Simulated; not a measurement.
## Electronic structure of Cl2FH3OSi2 (SMILES O[SiH](Cl)[SiH](F)Cl) in real space

```yaml
atoms:
  - { symbol: O, position_ang: [-0.9932, 1.6996, 0.4601] }
  - { symbol: Si, position_ang: [0.4338, 0.9024, 0.4103] }
  - { symbol: Cl, position_ang: [1.6435, 1.5765, -1.1071] }
  - { symbol: Si, position_ang: [0.0286, -1.3616, -0.0635] }
  - { symbol: F, position_ang: [1.3494, -2.1035, -0.5564] }
  - { symbol: Cl, position_ang: [-1.3264, -1.3436, -1.6077] }
  - { symbol: H, position_ang: [-1.5945, 1.5829, -0.2793] }
  - { symbol: H, position_ang: [1.1025, 1.1775, 1.6990] }
  - { symbol: H, position_ang: [-0.5551, -2.1764, 1.0273] }
```

Geometry: PBE0-D4/def2-TZVP.

These are results of an electronic-structure code, RKS PBE0-D4/def2-TZVPP, not measurements.

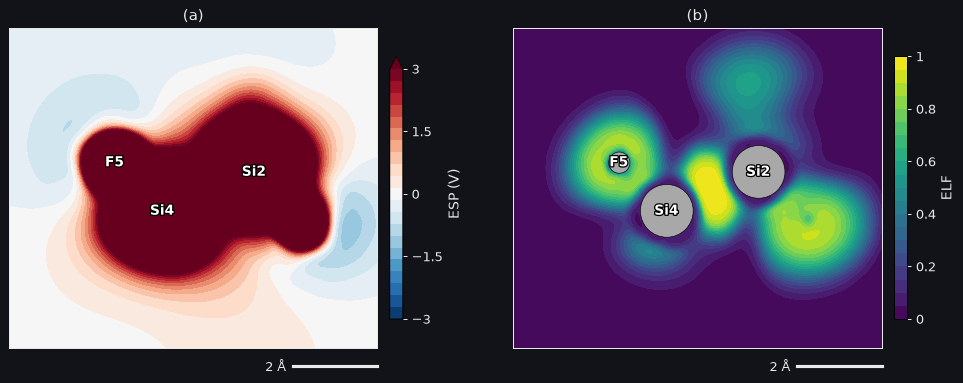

Figure 1. (a) electrostatic potential; (b) ELF on the plane of atoms Si2, Si4 and F5. Grey discs cover the atomic cores in the ELF map.

> Describe what can be read from this map.

Atoms in the plane: Si and F.
Si–F (1.59 Å): the ELF peaks at about 0.85 in the valence shell of F, 0.6 Å from its nucleus, and is about 0.50 at the midpoint.
Si–Si (2.35 Å): the ELF peaks at about 1 between the atoms; a covalent bond.
The ELF also peaks beside O1 and F5, away from the bonds: lone-pair regions.
In this plane, outside the dense part of the molecule, the potential is most negative (−1.2 V) near O1, which lies off the plane.

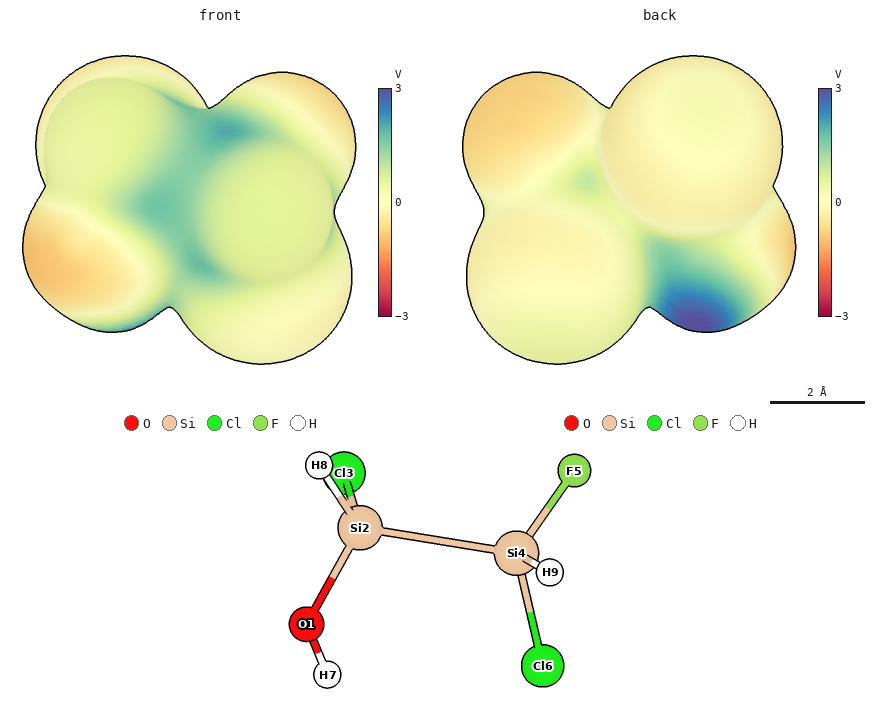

Figure 2. The molecular electrostatic potential painted on the density surface at 0.002 e/bohr³, seen from the front and from behind; red is negative and blue positive. The bare structure is drawn below in the same view.

> Where is the surface potential most negative and most positive?

The most negative region (about −0.9 V, or −21 kcal/mol for a unit charge) lies over O1, the most positive (about +2.9 V, or +67 kcal/mol for a unit charge) over H7. Cl3 shows a σ-hole: about +0.2 V at the tip opposite its bond, against about −0.2 V on its flanks.

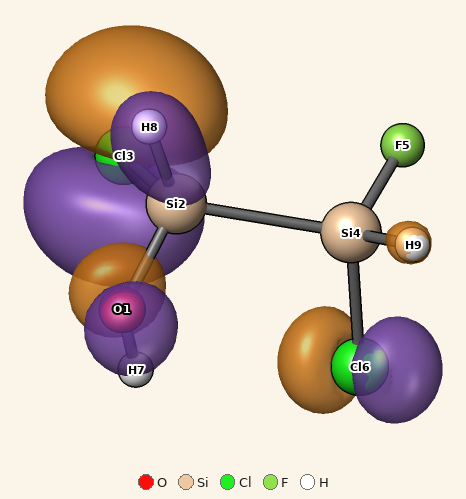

Figure 3. The HOMO−1 at ±0.1 Å⁻³ᐟ² (orange and purple are the two phases), seen across its widest extent.

> Where does this orbital lie, and at what energy?

By Hirshfeld shares it lies mainly on Cl3 (about 70 %), O1 (about 10 %) and Cl6 (about 10 %); largely a lone pair of Cl3. Its energy is −9.53 eV.

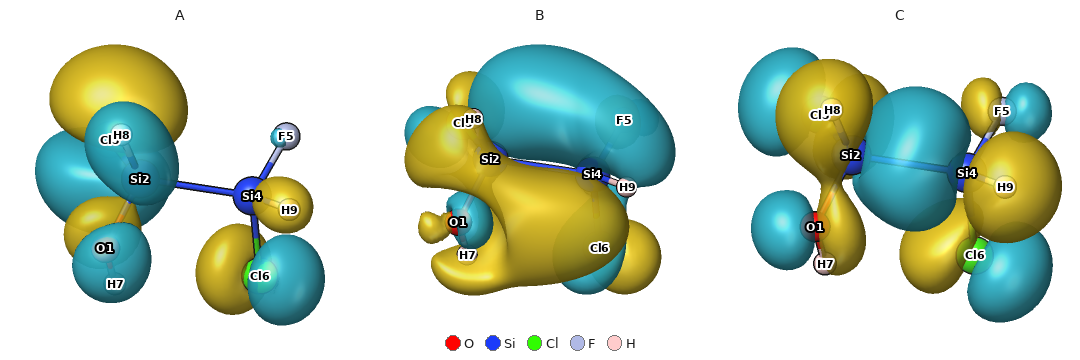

Figure 4. Three frontier orbitals at ±0.06 Å⁻³ᐟ² (yellow and cyan are the two phases), in no order.

> Which picture is the HOMO−1, the HOMO and the LUMO?

A is the HOMO−1 (−9.53 eV). Its weight (Hirshfeld) is mainly on Cl3 (about 70 %), O1 (about 10 %) and Cl6 (about 10 %); largely a lone pair of Cl3. C is the HOMO (−8.21 eV). Its weight (Hirshfeld) is mainly on Si4 (about 25 %), Si2 (about 20 %), Cl3 (about 15 %), Cl6 (about 15 %), H9 (about 5 %) and O1 (about 5 %). B is the LUMO (−1.04 eV). Its weight (Hirshfeld) is mainly on Si4 (about 35 %), Si2 (about 30 %), Cl6 (about 10 %) and O1 (about 5 %).

> What is the HOMO–LUMO gap?

7.17 eV between the orbital energies.

The PBE0-D4/def2-TZVPP single point behind this (9 atoms in its input) needed 4.8 s of wall time on 4 threads of Arm Neoverse V2. Launch command: `dft run in.yaml --threads 4 --pin off --events-out ev --progress --plain --max-ram 10444MiB`. The host was shared, so the time is rough. The program was a development build.
